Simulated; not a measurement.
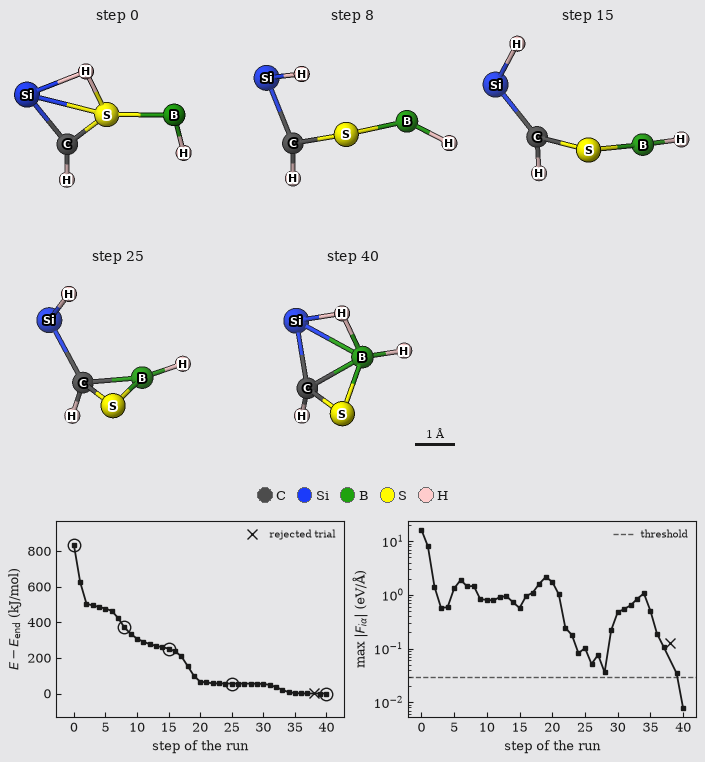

Frames of a relaxation of CH₃BSSi, marked on the history of the run. Style: ball-and-stick. Shown at a tilt.



Level of theory: RKS PBE-D4/def2-SVP.

Input file:
```yaml
crystal:
  periodic: [false, false, false]
  atoms:
    - {symbol: C, position_ang: [-1.077925, 0.018960, -0.354996]}
    - {symbol: Si, position_ang: [-1.155354, 1.757127, -0.220011]}
    - {symbol: B, position_ang: [1.787219, -0.693874, 0.527371]}
    - {symbol: S, position_ang: [0.291008, 0.211407, 0.115827]}
    - {symbol: H, position_ang: [-1.674016, -0.834344, -0.631060]}
    - {symbol: H, position_ang: [0.540450, 1.532549, 0.320674]}
    - {symbol: H, position_ang: [1.372545, -1.740642, 0.293227]}
basis:
  gaussian: {orbitals: def2-SVP}
hamiltonian: {xc: pbe, dispersion: d4}
relax: {f_tol: 0.03, max_steps: 250}
```

Run as
```bash
dft run in.yaml --threads 2 --pin off --events-out ev --progress --plain --max-ram 4352MiB
```

Describe the path.

The atom that moves furthest after the best rigid fit is S4 (1.82 Å). Largest moves by element: S 1.82 Å, B 1.27 Å, H 1.23 Å, Si 1.15 Å, C 0.36 Å. Among the contacts that change: Si2–B3 3.902 → 2.128 Å, C1–B3 3.082 → 1.696 Å, S4–H6 1.360 → 2.658 Å, B3–H6 2.560 → 1.337 Å. Bonds break, among them: S4–H6 (1.36 → 2.66 Å), Si2–S4 (2.14 → 3.24 Å). Among the angles between lasting bonds that change: C1–S4–B3 142.0° → 55.6°, Si2–C1–S4 83.4° → 127.7°, S4–B3–H7 96.4° → 126.1°. Among other motions, torsion angles change about C1–S4 by about 130°, B3–S4 by about 130°. Over 39 accepted moves (40 points after the start) the energy falls by 836.6 kJ/mol. The largest force component goes from 16 to 0.0077 eV/Å. The line search rejected the trial step at point 38 of the run, counted from 0. From step 0 to 8: H7 moves most (0.84 Å), energy −465.1 kJ/mol. From step 8 to 15: H6 moves most (0.91 Å), energy −119.1 kJ/mol. From step 15 to 25: B and H atoms move most (0.89 Å), energy −196.5 kJ/mol. From step 25 to 40: H6 moves most (1.01 Å), energy −55.8 kJ/mol.

```tsv
step	E − E(0), kJ/mol	largest force component, eV/Å	note
0	0.00	16.3886	
1	-210.70	8.0024	
2	-332.28	1.4214	
3	-342.09	0.5747	
4	-350.28	0.5875	
5	-359.64	1.3160	
6	-372.32	1.8980	
7	-412.04	1.4343	
8	-465.14	1.4700	
9	-501.17	0.8305	
10	-528.52	0.8086	
12	-559.35	0.9118	
13	-568.74	0.9457	
15	-584.21	0.5710	
16	-599.36	0.9500	
18	-680.87	1.6048	
19	-736.59	2.1543	
21	-773.81	1.0207	
23	-779.91	0.1794	
24	-780.51	0.0820	
26	-780.87	0.0517	
27	-780.89	0.0765	
29	-781.57	0.2200	
31	-787.84	0.5446	
32	-800.72	0.6437	
34	-829.16	1.0675	
35	-833.80	0.5041	
37	-836.47	0.1087	
38	-836.38	0.1270	rejected
40	-836.55	0.0077
```

Cost: the run behind this (7 atoms in its input) took 43 s (wall time) on 2 threads of Intel Xeon Platinum 8488C. The host was shared with other jobs. The program was a development build.
